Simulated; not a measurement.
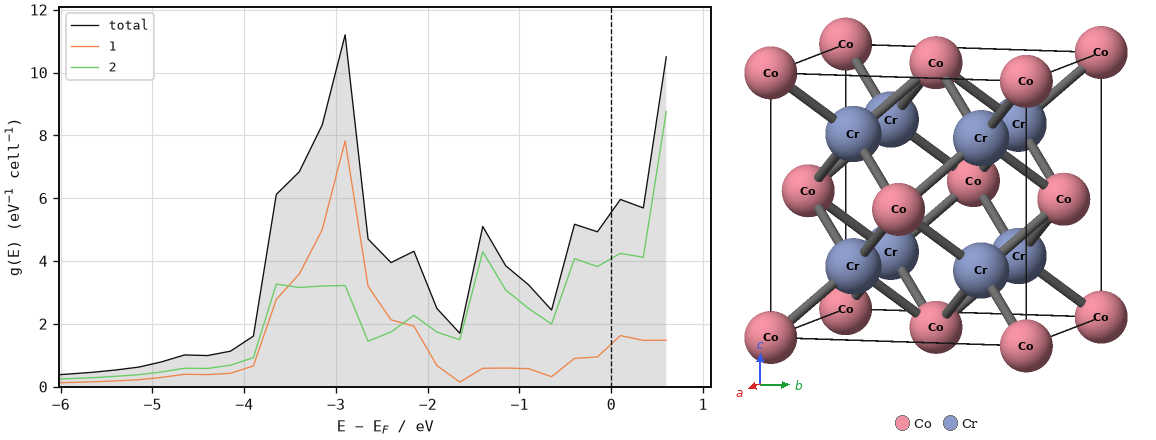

Density of states, beside the structure. Energies are counted from the Fermi level. The partial curves are projected on Löwdin-orthogonalised atomic shells.

Calculation on Cr₂Co, space group Fm-3m (No. 225), 3 atoms in the cell, a structure borrowed from another compound.

Level of theory: DFT with r2SCAN, PAW plane waves, no spin polarisation, 11×11×11 k mesh, 500 eV cutoff.

> The numbered curves are projections. Which is which? The candidates: Co, Cr.

1 is Co; 2 is Cr.

> Metal or insulator, and how many states lie at the Fermi level?

It is a metal. The density of states at the Fermi level is about 5.4 per eV and cell (mean within 0.25 eV), or 1.8 per atom.

The run has no spin polarisation, so a magnetic state may lie lower. The structure was built from a prototype or by substitution, so it need not be a known phase. The cell is at −16 GPa in this functional.

The run behind this (3 atoms in its input) took 44 s on one thread (processor not recorded). The program was a development build.
